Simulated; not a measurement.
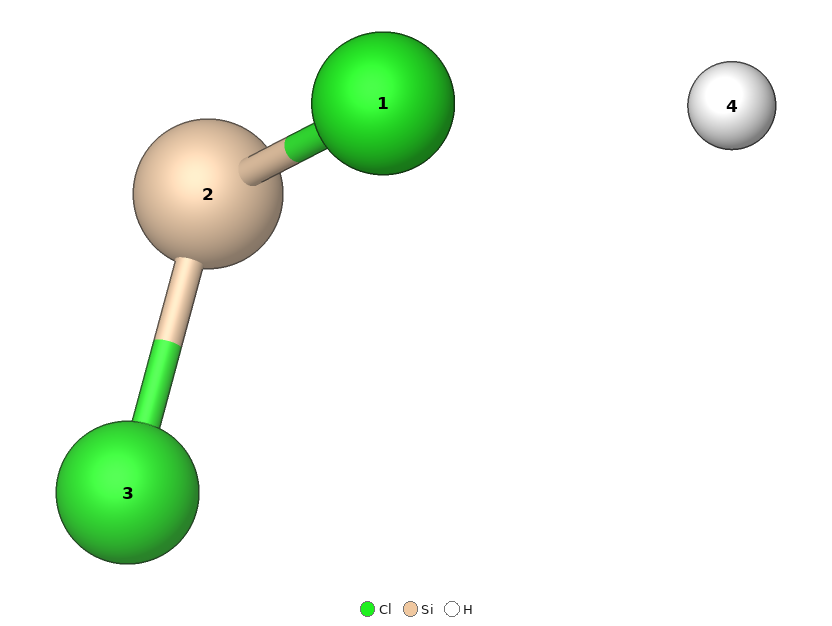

Numbered structure. Charge −1, singlet. The computed structure is the end point of a PBE0-D4/def2-TZVPD optimisation. No frequency run is at hand to confirm it as a minimum.

What are the angles Cl1–Si2–Cl3?

| angle | degrees |
| --- | --- |
| Cl1–Si2–Cl3 | 102.0 |

Time and hardware: the PBE0-D4/def2-TZVPD run behind this (4 atoms in its input) needed 19 s of wall time on 2 threads of Arm Neoverse V1. The host was shared with other jobs. The program was a development build.
